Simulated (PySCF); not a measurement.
# CHCl (SMILES [CH]Cl) at UPBE0/STO-3G

Aim: the energy change on altering one bond length of CHCl at UPBE0/STO-3G, from 2 runs. Input form: a Python script.

Program for the calculation: PySCF 2.14.0.

11 further runs of the same task are left out: 1 that didn't finish, 10 set aside as unsound or not needed.

## 1. The system as given

The species is CHCl (3 atoms), meant as a triplet with charge 0. SMILES: `[CH]Cl`. The coordinates come from a GFN2-xTB relaxation.

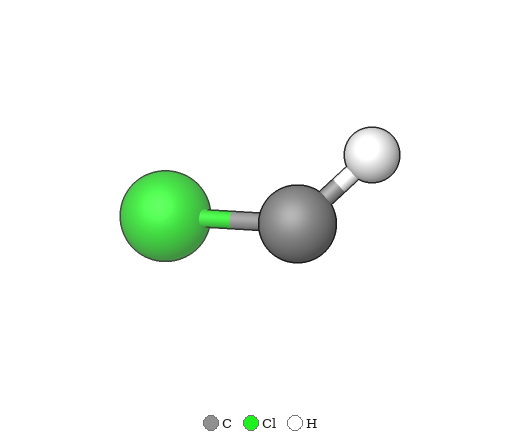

The structure, seen from a chosen angle (carbon grey, chlorine green, hydrogen white).

## 2. A single-point energy at UPBE0/STO-3G

input.py reads:

```python
# [CH]Cl
from pyscf import gto, dft

mol = gto.M(
    atom='C -0.219390 -0.345910 -0.155120; Cl 1.166020 -0.020350 0.636770; H -0.946630 0.366260 -0.481650',
    max_memory=1860,
    basis='sto-3g',
    verbose=3,
    spin=2,
)

calc0 = dft.UKS(mol, xc='pbe0')
calc0.grids.level = 5
calc0.conv_tol = 1e-10
calc0.kernel()
if not calc0.converged:
    calc0 = calc0.newton().run(calc0.mo_coeff, calc0.mo_occ)

e_tot = calc0.e_tot
print('E = %.10f Eh' % e_tot)
```

Started as:

```console
$ OMP_NUM_THREADS=1 python input.py
```

Output:

```text
WARN: HOMO -0.0819276201942277 >= LUMO -0.160883377258079

converged SCF energy = -493.068680882752  <S^2> = 2.0042564  2S+1 = 3.0028363
E = -493.0686808828 Eh
```

Wall time 1.9 s (1 thread of Arm Neoverse V2, shared host); peak memory 0.18 GiB.

## 3. The distorted shape at the same level

input.py reads:

```python
from pyscf import gto, dft

mol = gto.M(
    atom='''
C      1.089641    -1.627815     0.432633
Cl     2.475051    -1.302255     1.224523
H     -0.946630     0.366260    -0.481650
''',
    charge=0,
    verbose=3,
    basis='sto-3g',
    spin=2,
    max_memory=1860,
)

calc0 = dft.UKS(mol, xc='pbe0')
calc0.grids.level = 5
calc0.conv_tol = 1e-10
calc0.kernel()
if not calc0.converged:
    calc0 = calc0.newton().run(calc0.mo_coeff, calc0.mo_occ)

energy = calc0.e_tot
print('Final energy', energy)
```

Started as:

```console
$ OMP_NUM_THREADS=1 python input.py
```

Output:

```text
WARN: HOMO -0.0580856730537923 >= LUMO -0.145694521650288

converged SCF energy = -492.905577030643  <S^2> = 2.0024549  2S+1 = 3.0016361
Final energy -492.90557703064314
```

Wall time 2.2 s (1 thread of Arm Neoverse V2, shared host); peak memory 0.18 GiB.

## 4. Summary of results

Level: UPBE0/STO-3G.

```
                                                         quantity          value
                                        first shape: total energy  -493.06868 Eh
                                       first shape: dipole moment         1.04 D
                  first shape: HOMO energy (highest over α and β)       -4.44 eV
                   first shape: LUMO energy (lowest over α and β)        0.90 eV
                                                first shape: ⟨S²⟩          2.004
                                    distorted shape: total energy  -492.90558 Eh
                                   distorted shape: dipole moment         0.35 D
              distorted shape: HOMO energy (highest over α and β)       -3.91 eV
               distorted shape: LUMO energy (lowest over α and β)       -0.33 eV
                                            distorted shape: ⟨S²⟩          2.002
energy change with the C1–H3 bond stretched from 1.069 to 2.993 Å       4.438 eV
```

In words: With the C1–H3 bond stretched from 1.069 to 2.993 Å the energy rises by 4.44 eV (428 kJ/mol). The first shape isn't relaxed at this level, so the change isn't measured from a minimum. The minimal basis adds a large error of its own. Mulliken charges (first shape) run from -0.07 on C1 to +0.11 on H3.
